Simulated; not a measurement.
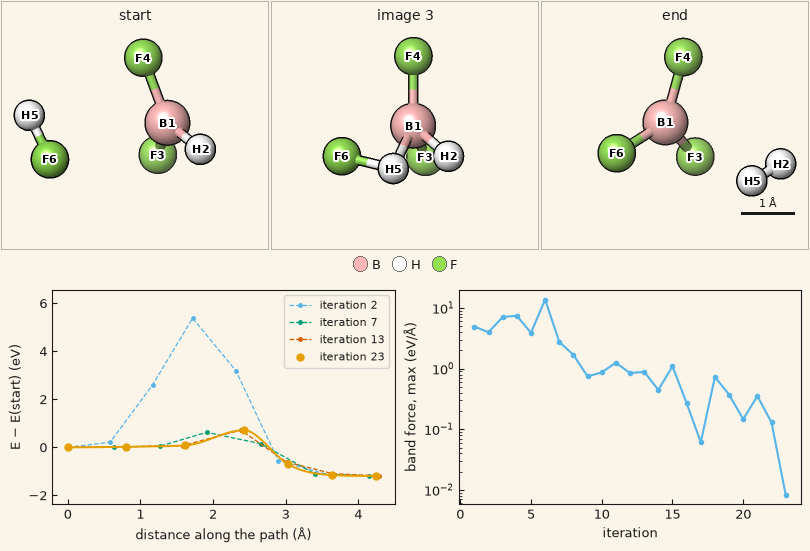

NEB run on BH2F3, made up of BHF2 and HF. Images are numbered from 0 (start) to 6 (end). The plot follows the band through its iterations. A ball-and-stick model, seen from a free direction.

Method: RKS PBE0-D4/def2-SVP. Settings: 5 movable images; climbing image.

Judge this run.

The run is converged, with reservations. The band converged in 23 iterations. The largest component of the band force went from 5 to 0.0084 eV/Å. The climbing image converged on the top of the path. Its curvatures weren't checked. The largest force component is 0.27 eV/Å at the start and 0.37 eV/Å at the end; unless such forces sit on atoms held in place, that end is no minimum, and the barrier measured from it can be far off. The first iteration put the highest image at 6.68 eV. The energy climbs by 0.72 eV to image 3 and then falls by 1.90 eV, so the end point sits at −1.19 eV.

Limits of the set-up: the start holds two separate molecules, 2.5 Å apart at their closest, whose relative position is a soft coordinate.

The run behind this (6 atoms in its input) took 2 min of wall time on 2 threads of Arm Neoverse V1. Command: `dft run in.yaml --threads 2 --pin off --events-out ev --progress --plain --max-ram 4352MiB`. The host was shared, so the time is rough. The program was a development build.
